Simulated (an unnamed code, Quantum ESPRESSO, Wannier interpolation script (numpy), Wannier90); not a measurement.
# 1 ML V on Ir(111), fcc site, 1 substrate layers: anisotropy of the anomalous Hall effect

Aim: see how the Hall vector of 1 ML V on Ir(111), fcc site, 1 substrate layers follows the direction of the moments.

Main program and level: unnamed code; PBE, plane waves, spinors with spin–orbit coupling; Wannier interpolation.

**1. The structure**

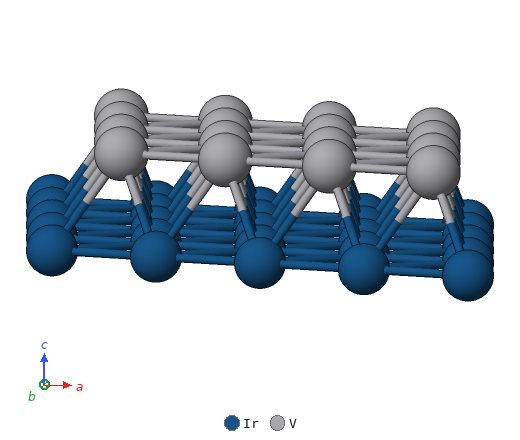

Start, viewed nearly edge on; iridium blue, vanadium grey. 4×4×1 cells are drawn. Some periodic images of atoms are drawn too.

The cell holds 2 atoms: 1 Ir and 1 V. Cell: a = 2.709 Å, b = 2.709 Å, c = 16.194 Å, α = 90.0°, β = 90.0°, γ = 120.0°. pseudomorphic film on a typed substrate lattice, hard-sphere layer spacings, unrelaxed, 14 A of vacuum. Vacuum lies along c.

 

**2. SCF on spinors, the unnamed code**

Without spin–orbit coupling the anomalous Hall conductivity of a collinear magnet vanishes, so the run uses two-component states. It also sets the energy scale for the windows of the Wannier step. With the coupling on, the direction of the moments lowers the symmetry and decides which components may be finite. A path through the zone is solved too, as a test for the model.

Starting order: parallel moments, majority spin along (0.00, 0.00, 1.00).

The input, input.yaml:

```yaml
crystal:
  lattice:
    - [2.709068, 0.0, 0.0]
    - [-1.354534, 2.346121, 0.0]
    - [0.0, 0.0, 16.19412]
  atoms:
    - { symbol: Ir, position: [0.0, 0.0, 0.432256], spin: 1.0, spin_axis: [0.0, 0.0, 1.0] }
    - { symbol: V, position: [0.666667, 0.333333, 0.567744], spin: 1.5, spin_axis: [0.0, 0.0, 1.0] }
kpoints:
  mp_grid: { grid: [9, 9, 1] }
  band_path:
    path:
      - [0.0, 0.0, 0.0]
      - [0.5000000566, -7.55e-08, 0.0]
      - [0.3333333711, 0.3333332201, 0.0]
      - [0.0, 0.0, 0.0]
    npoints: 15
scf:
  occupations: { method: fermi_dirac, width: 0.05 }
  n_extra_bands: 24
  max_iter: 120
hamiltonian:
  xc: pbe
  pseudopotentials: { kind: nc_fr }
magnetization:
  noncollinear: true
  spin_orbit: true
basis:
  ecutwfc: 910.0
output:
  write_bands: true
  eigenvalues: true
checkpoint:
  write: ck
```

On the command line:

```console
dft run input.yaml --threads 2 --pin off --max-ram 6144MiB --backend cpu --events-out ev --progress --plain --runs-dir out
```

Numbers of over 12 decimals in the logs are rounded to 6 here.

The log of the run:

```text
[...]
k-point 0: bands = [... 26 lower, 1.3223, 1.7514, 1.9210, 1.9339, 2.2326, 2.3325, 2.5899, 2.7978, ... 20 higher]
  k-point 1: bands = [... 26 lower, 0.8684, 1.2073, 1.6595, 1.9182, 2.0916, 2.2047, 2.6210, 2.9186, ... 20 higher]
  k-point 2: bands = [... 26 lower, 1.1455, 1.2334, 1.6166, 1.8160, 1.9678, 2.1666, 2.5670, 2.9344, ... 20 higher]
  k-point 18: bands = [... 26 lower, 1.5144, 1.6065, 2.5020, 2.5609, 2.8665, 3.3192, 3.4762, 3.6560, ... 20 higher]
[key lines of the parts left out:]
SCF converged after 24 iterations
Magnetization: |M| = 1.1947 μB,  M = (+0.0000, +0.0000, +1.1947) μB
Free energy (F): -5145.904201 eV
Fermi energy:    2.459240 eV
```

The job ended after 1.8 min (2 threads of Arm Neoverse V2, shared host; peak memory 1.1 GiB).

This step gave:

```
Fermi energy  : 2.459 eV
magnetization : 1.195 μB
```

The run ends ferromagnetic; some typed moments changed sign, turned or fell under 0.15 μB.

The cutoff lies under the one recommended for these potentials, to save time; total energies need not be converged at it.

**3. Overlaps and projections**

The dense sums are done on a tight-binding model made from this coarse mesh. The frozen window covers the Fermi energy, where the model has to be best; the outer window reaches high to give the trial orbitals states to project on.

Trial orbitals: Ir 6s, Ir 6p, Ir 5d, V 4s, V 4p and V 3d (36 spinor functions). The windows are counted from the Fermi energy of the run before: outer to 38.0 eV above it, frozen to 3.0 eV.

input.yaml, the sections that differ from step 2:

```yaml
kpoints:
  mp_grid: { grid: [9, 9, 1] }
checkpoint:
  read: ck
  post_process_only: true
output:
  wannier:
    kmesh: [6, 6, 1]
    projections:
      - { species: Ir, l: s, shell: 6 }
      - { species: Ir, l: p, shell: 6 }
      - { species: Ir, l: d, shell: 5 }
      - { species: V, l: s, shell: 4 }
      - { species: V, l: p, shell: 4 }
      - { species: V, l: d, shell: 3 }
    seedname: w
    disentanglement:
      window: [-5.98, 40.46]
      frozen_window: [-5.98, 5.46]
      conv_tol: 1.0e-07
      mix: 1.0
    minimise: true
    conv_tol: 1.0e-05
    max_iter: 1500
    write_tb: true
    ahc: { kmesh: [18, 18, 1], sigma_tolerance_s_per_cm: 50.0 }
# crystal, scf, hamiltonian, magnetization, basis: as in step 2
```

The log of the run:

```text
[...]
Ir: the file doesn't list 6p, so it is added from the neutral free atom
V: the file doesn't list 4p, so it is added from the neutral free atom
[...]
Crystal: 2 atoms, lattice volume = 102.927 Å³
Basis set: ecut = 910 eV, 6487 PW (Γ)
Bands: 54, of which v1, the nominal top of the filled ones, is band 30 counted from 1 (29 counted from 0)
Symmetry: 3 space group operations + 3 with time reversal
[...]
WARN: <dir> 146 periodic images of 146 elements of H(R) lie 4.88e-4 to 1.95e-3 Å beyond their element's nearest image, near the 9.77e-4 Å window within which an element is shared among its images; whether they share it moves the interpolated H(k) by 1.6e-2 eV (Frobenius norm, root mean square over the Brillouin zone); at the model's own mesh points H(k) does not change
[key lines of the parts left out:]
Magnetization: |M| = 1.1947 μB,  M = (+0.0000, -0.0000, +1.1947) μB
Free energy (F): -5145.904201 eV
Fermi energy:    2.459240 eV
```

Run time: 7.3 min. Hardware: 2 threads; peak memory 2.4 GiB; 15 min of CPU time.

Numbers from this step:

```
gauge-invariant spread                         : 29.51 Å²
total spread                                   : 34.13 Å²
line searches of the spread                    : 83
subspace iterations                            : 367
mean miss of frozen states between mesh points : 0.008142 eV
```

**4. Berry-phase sums**

Now the model is summed over the zone. Several meshes show the convergence; the finer ones use the symmetry of the state to skip equivalent points.

A script picks the subspace from the projections, lowers the spread by a short descent, and takes spin and orbital operators from the orthonormalised projections. Pairs of states closer than 0.02 eV are damped in the spin and orbital sums (the key broadening serves the optics alone). Meshes are rounded to multiples of the Wannier mesh, and the results are averaged over the point group, which imposes its zeros and equalities. The tops of the windows are set anew from the energies on the Wannier mesh. The cell holds 16.2 Å along the normal, vacuum included. Logs give S/cm of that cell; tables and results give the sheet's conductance, and components with a current or field along the normal have no meaning. The axis is that of the majority spin, which the programs print as a positive magnetization.

The input, berry.in:

```
seed = w
model = projections
fermi_energy = 2.45924
temperature = 100
threads = 2
electrons = 14
moments = -0.000 -0.000 -0.066  0.000 0.000 0.899
meshes = 54 54 1  114 114 1  168 168 1
reduce_mesh = true
outer_window = -5.98 40.43
frozen_window = -5.98 5.46
subspace_iterations = 15
spread_steps = 150
start = atomic
broadening = 0.2
plane = -0.5 -0.5 -0.0  1 0 0  0 1 0
plane_points = 61
node_window = 0.2
node_mesh = 14
tight_binding_limit = true
bands_file = bands.tsv
path = 0 0 0  0.50000006 -7.55e-08 0  0.33333337 0.33333322 0  0 0 0
check_window = 1.5
```

On the command line:

```console
python berry.py berry.in
```

The log of the run:

```text
Wannier interpolation of Berry-phase quantities

 bands 163, functions 36, k-points 36 (6 6 1), neighbours 8
 states in the outer window: 121 to 146; frozen: 20 to 26
 subspace: Omega_I = 30.9522 A^2 after 15 iterations; least singular value of the projections 5.98e-02; spread descent 150 steps; share on the trial orbitals 0.9622
 total spread 39.8203 A^2
   n      centre (A)                     spread (A^2)
   1   -0.0173   -0.0367    7.1384     0.8824
   2   -0.0724    0.5936    7.3485     1.2253
   3   -0.1680   -0.2881    6.0295     1.2772
   4   -0.1729    0.3382    6.1259     1.2949
   5    0.4117    0.0285    6.5596     1.2374
   6    0.4311    0.0329    6.5438     1.2469
[...]
sums are averaged over 6 operations of the point group (3 with time reversal)
 Fermi level of the model for 14 electrons at 100 K: 2.4459 eV (-13 meV from the typed one)

 bands on the path within 1.5 eV of the Fermi level: miss against the run's own, r.m.s. 5.2 meV, largest 28 meV (866 levels)
 model ready after 15 s

 anomalous Hall conductivity at the Fermi level (S/cm)
   mesh            T = 0: yz          zx          xy    |  T: yz          zx          xy       seconds   points summed
   54   54    1          0.0         0.0      -393.7  |         0.0         0.0      -279.8       3.5      2916
  114  114    1          0.0         0.0      -532.9  |         0.0         0.0      -314.0       3.0      2520
  168  168    1          0.0         0.0       -13.3  |         0.0         0.0       -23.0       6.1      5220
 mesh 54 54 1: spin Hall z:xy x:yz y:zx    -106.8      10.0     -28.4; orbital    1660.1      17.9     710.5; Nernst   0.000   0.000   0.521
 mesh 114 114 1: spin Hall z:xy x:yz y:zx    -111.9      20.6     -10.2; orbital    1698.2      18.3     513.7; Nernst   0.000   0.000  -1.326
 mesh 168 168 1: spin Hall z:xy x:yz y:zx     -69.8      21.5       3.1; orbital    1737.0      19.2     333.9; Nernst   0.000   0.000   0.534
 without the off-diagonal position elements, mesh 114 114 1, at T:         0.0         0.0      -317.0
 largest part removed by the averaging on the shifted mesh 54 54 1 (noise of model and mesh): ahc 58, shc 446, ohc 425

 at the Fermi level, T = 100 K: states below 14.000, density of states 2.146 /eV a cell
 anomalous Nernst conductivity yz zx xy (A/(m K)):     0.000     0.000     0.534
 plasma energies xx yy zz (eV):    3.019    3.019    0.000
 spin moment of the model (muB):    0.000    0.000    1.220
 orbital moment about the atoms (muB):   0.0000   0.0000  -0.0422
 spin Hall conductivity ((hbar/e) S/cm); rows current, columns field
   x       212.4        0.0        0.0
             0.0     -212.4       21.5
             0.0       -3.1        0.0
   y         0.0     -212.4      -21.5
          -212.4        0.0        0.0
             3.1        0.0        0.0
   z         0.0      -69.8        0.0
            69.8        0.0        0.0
             0.0        0.0        0.0
 orbital (atom-centred) Hall conductivity ((hbar/e) S/cm); rows current, columns field
   x       232.2        0.0        0.0
             0.0     -232.2       19.2
             0.0     -333.9        0.0
   y         0.0     -232.2      -19.2
          -232.2        0.0        0.0
           333.9        0.0        0.0
   z         0.0     1737.0        0.0
         -1737.0        0.0        0.0
             0.0        0.0        0.0
 Berry curvature dipole D_ab:   0.0000  -0.1987   0.0000   0.1987   0.0000   0.0000   0.0000   0.0000   0.0000

[...]
curvature map on 61 x 61 points: largest |Omega| x y z (A^2)       94.0      109.3     1071.3

 touching points of neighbouring bands within 0.2 eV: 0 found (0 s; the search isn't exhaustive)
    k (fractional)              lower band  E-EF (eV)  Chern number

 done after 33 s
```

Elapsed: 33 s, on 2 threads; peak memory 0.61 GiB; 49 s of CPU time.

The model follows the run's bands within 1.5 eV of the Fermi energy to 5.2 meV r.m.s. and 28 meV at worst, inside the 50 and 400 meV that were set as limits.

On the meshes from coarse to fine the Hall conductance at 100 K reads -1.170, -1.312 and -0.096 e²/h. The value is small, and the last step changes it by about 1.

On the meshes from coarse to fine the spin Hall component z:xy at 100 K reads -0.446, -0.468 and -0.292 (hbar/e) e²/h. The last step changes it by about 60 %, so the sum is not converged.

T = 100 K, mesh [168, 168, 1]. Anomalous Hall conductivity, xy against shift of the Fermi energy, zero at the neutral filling:

```csv
shift of the Fermi energy (eV),"anomalous Hall conductivity, xy (e²/h)"
-1.50,-1.63
-1.25,0.192
-1.00,-0.386
-0.75,-0.25
-0.50,2.57
-0.25,1.05
0.00,-0.0960
0.25,0.056
0.50,0.052
0.75,-0.844
1.00,-1.25
1.25,-1.85
1.50,-3.77
```

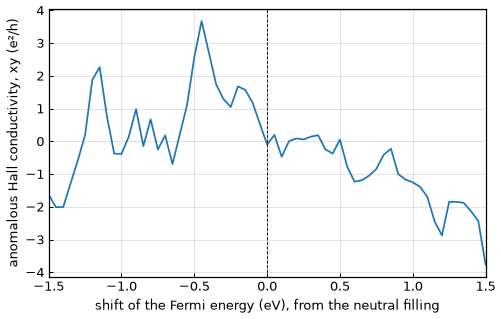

Anomalous Hall conductivity, xy against shift of the Fermi energy.

T = 100 K, mesh [168, 168, 1]. Table of spin Hall conductivity, z:xy by shift of the Fermi energy, zero at the neutral filling:

```csv
shift of the Fermi energy (eV),"spin Hall conductivity, z:xy ((hbar/e) e²/h)"
-1.4,0.00800
-1.2,-0.304
-1.0,-0.403
-0.8,0.533
-0.6,0.382
-0.4,0.07
-0.2,0.338
0.0,-0.292
0.2,-0.772
0.4,-0.577
0.6,0.257
0.8,0.238
1.0,0.329
1.2,1.44
1.4,0.233
```

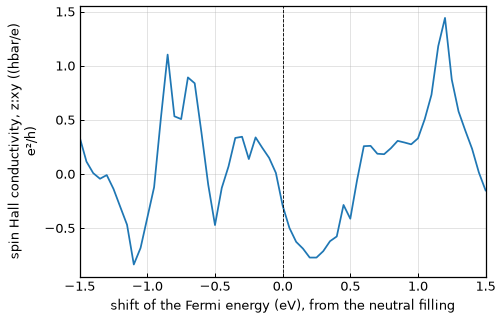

Spin Hall conductivity, z:xy, plotted against shift of the Fermi energy.

**5. SCF on spinors, the unnamed code**

The moments are set along another axis, and the chain is run anew.

Starting order: parallel moments, majority spin along (1.00, 0.00, 0.00).

input.yaml, the sections that differ from step 3:

```yaml
crystal:
  lattice:
    - [2.709068, 0.0, 0.0]
    - [-1.354534, 2.346121, 0.0]
    - [0.0, 0.0, 16.19412]
  atoms:
    - { symbol: Ir, position: [0.0, 0.0, 0.432256], spin: 1.0, spin_axis: [1.0, 0.0, 0.0] }
    - { symbol: V, position: [0.666667, 0.333333, 0.567744], spin: 1.5, spin_axis: [1.0, 0.0, 0.0] }
kpoints:
  mp_grid: { grid: [9, 9, 1] }
  band_path:
    path:
      - [0.0, 0.0, 0.0]
      - [0.5000000566, -7.55e-08, 0.0]
      - [0.3333333711, 0.3333332201, 0.0]
      - [0.0, 0.0, 0.0]
    npoints: 15
output:
  write_bands: true
  eigenvalues: true
checkpoint:
  write: ck
# scf, hamiltonian, magnetization, basis: as in step 3
```

On the command line:

```console
dft run input.yaml --threads 2 --pin off --max-ram 6144MiB --backend cpu --events-out ev --progress --plain --runs-dir out
```

The log of the run:

```text
[...]
Crystal: 2 atoms, lattice volume = 102.927 Å³
Basis set: ecut = 910 eV, 6487 PW (Γ)
Bands: 54, of which v1, the nominal top of the filled ones, is band 30 counted from 1 (29 counted from 0)
Symmetry: 2 space group operations
[...]
k-points: 45 of 81
Projection manifold: j_resolved (fully-relativistic pseudo-atomic orbitals)
[...]
k-point 0: bands = [... 26 lower, 1.3233, 1.7838, 1.7908, 2.1587, 2.1595, 2.2316, 2.5899, 2.9266, ... 20 higher]
  k-point 1: bands = [... 26 lower, 0.8183, 1.3358, 1.6594, 1.8948, 2.1040, 2.2220, 2.6149, 2.9308, ... 20 higher]
  k-point 2: bands = [... 26 lower, 1.1332, 1.2817, 1.6376, 1.7864, 1.9567, 2.1893, 2.5666, 2.9229, ... 20 higher]
  k-point 44: bands = [... 26 lower, 1.0773, 1.6387, 1.8209, 2.6654, 3.1116, 3.4548, 3.7464, 3.9055, ... 20 higher]
[key lines of the parts left out:]
SCF converged after 26 iterations
Magnetization: |M| = 1.2015 μB,  M = (+1.2015, +0.0000, -0.0000) μB
Free energy (F): -5145.903174 eV
Fermi energy:    2.455503 eV
```

Elapsed: 3.6 min, on 2 threads; peak memory 1.4 GiB; 7.3 min of CPU time.

This step gave:

* Fermi energy: 2.456 eV
* magnetization: 1.201 μB

The run ends ferromagnetic; some typed moments changed sign, turned or fell under 0.15 μB.

(Continued in part 2 of 2.)

[Logs and program files are shortened in this print: banners, set-up blocks, solver, clock and traceback lines can be left out without a mark of their own.]

[Logs are printed without paths, hosts, clocks, repeated set-up lines and the standing remarks that a program may print on its own settings, such as how far it seeks lower states.]

[Hosts, paths, dates, database ids (printed as entryN), source tags and the programs' standing remarks are cut or masked in the printed files.]

[Where a cell is said to come from a database of computed structures, the database is the Materials Project.]

[Lattice constants of own cells that a recipe calls measured were typed without a cited source.]

[This study's Quantum ESPRESSO runs used version 7.5.]
